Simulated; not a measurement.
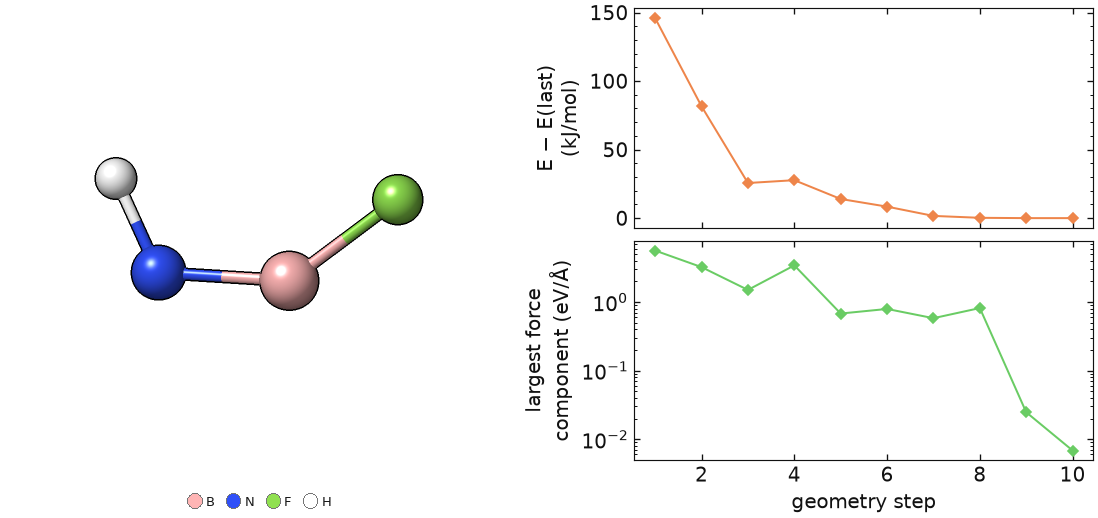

Beside the plot: the molecule at the start.

History of a geometry optimisation.

System: BFHN.
Method: RKS PBE0-D4/def2-TZVP.

How did the optimisation end?

The optimisation met its thresholds at geometry 10, counting the start as the first. The energy fell by about 150 kJ/mol from the first step to the last, with a rise at step 4. The largest force on an atom goes from about 5.6 eV/Å at the start to 7 × 10⁻³ eV/Å at the end.

The PBE0-D4/def2-TZVP relaxation behind this (4 atoms in its input) took 6.5 s (wall time) on 2 threads of Intel Xeon 6975P-C. The host was shared, and the program was a development build.
